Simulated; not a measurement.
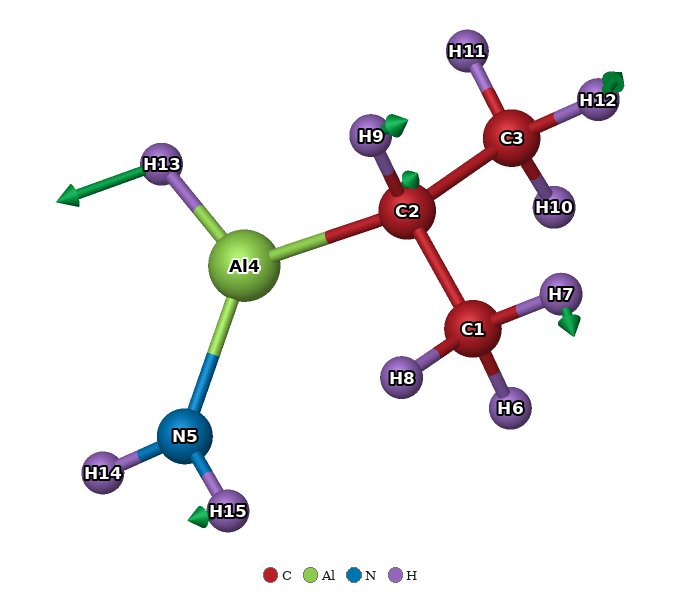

The arrows show one normal mode. Harmonic vibrations computed with RKS PBE0-D4/def2-TZVP at a stationary point of the same level.

Question: Estimate its harmonic wavenumber.

Answer: 560 cm⁻¹; it is mode 11 of 39 counted from the lowest.

Cost: the PBE0-D4/def2-TZVP vibrational analysis behind this needed 3.3 min of wall time on one NVIDIA H100 GPU, with 2 threads of AMD EPYC 7R13. Shared host and GPU; development build.
